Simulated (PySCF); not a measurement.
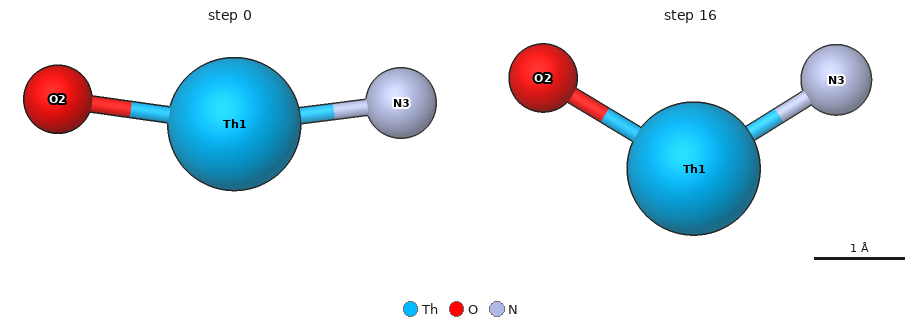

The structure of ThNO (charge −1) before (left) and after (right) a relaxation, at one scale.

Style: ball-and-stick. Shown face on.

The start is a saddle point found before, displaced along its imaginary mode.

Theory: PySCF, RKS PBE, Th Stuttgart RSC 1997 with ECP60, O def2-SVP, N def2-SVP; non-relativistic Hamiltonian with scalar-relativistic core potentials; density fitting.

Input file:
```
mol = gto.M(atom='''
Th    -0.02930     0.00082    -0.02131
O      0.20621    -0.00581     1.97555
N      0.24990    -0.00704    -1.90347''',
    basis={'Th': 'Stuttgart RSC 1997', 'O': 'def2-SVP', 'N': 'def2-SVP'},
    ecp={'Th': 'Stuttgart RSC 1997'},
    charge=-1, spin=0)
mf = dft.RKS(mol, xc='PBE')
mf.grids.atom_grid = (50, 194)  # f atoms: at least (60, 302), unpruned
mf = mf.density_fit()  # Th AutoAux, O def2-universal-JKFIT, N def2-universal-JKFIT
mf.conv_tol = 1e-08; mf.max_cycle = 55
mf.kernel(dm0)
# quasi-Newton relaxation in Cartesian coordinates to a largest gradient under 0.00045 Eh/bohr, steps kept in the point group
```

Run as
```bash
OMP_NUM_THREADS=2 python run.py
```

### Summarise the run.

Th1 moves most after the best rigid fit: 0.50 Å. Largest moves by element: Th 0.50 Å, N 0.38 Å, O 0.38 Å. Some distances before and after: Th1–O2 2.011 → 1.975 Å, Th1–N3 1.903 → 1.909 Å. Among the angles between lasting bonds that change: O2–Th1–N3 164.8° → 117.1°. The energy falls by 0.290 eV in 16 geometry steps. The largest force component goes from 0.64 to 0.0065 eV/Å.

Limits of the set-up: the basis has no diffuse functions, which an anion needs.

The PySCF run behind this (3 atoms in its input) took 3.8 min of wall time on 2 threads of Arm Neoverse V2. The host was shared with other jobs.
